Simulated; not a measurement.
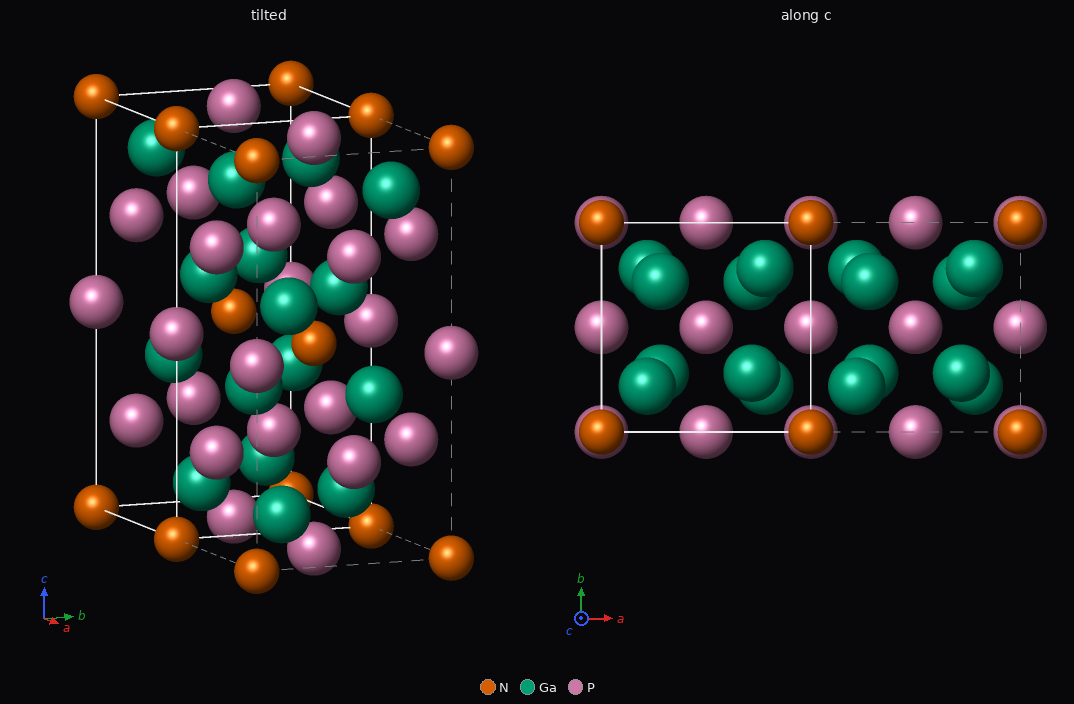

Shown here is a spheres-only view of the crystal, taken slightly off an axis and along the c axis. The conventional unit cell (solid box) is repeated to 2×1×1 cells.

Ga₄P₃N, space group I-42m (No. 121), a = 5.22 Å, b = 5.22 Å, c = 10.34 Å, α = 90.00°, β = 90.00°, γ = 90.00°.

The numbers come from difference of finished runs, DFT, r2SCAN, plane waves, PAW, using a cutoff energy of 500 eV.

What does the calculation say: metal or gapped?

Answer. A semiconductor at this level, with a gap of 1.23 eV.

The structure comes from a structure type filled with these elements by a generator (whether the compound takes this form wasn't checked). Earlier steps of the study may have refined or changed the cell and positions. It was the input of a calculation with the program.
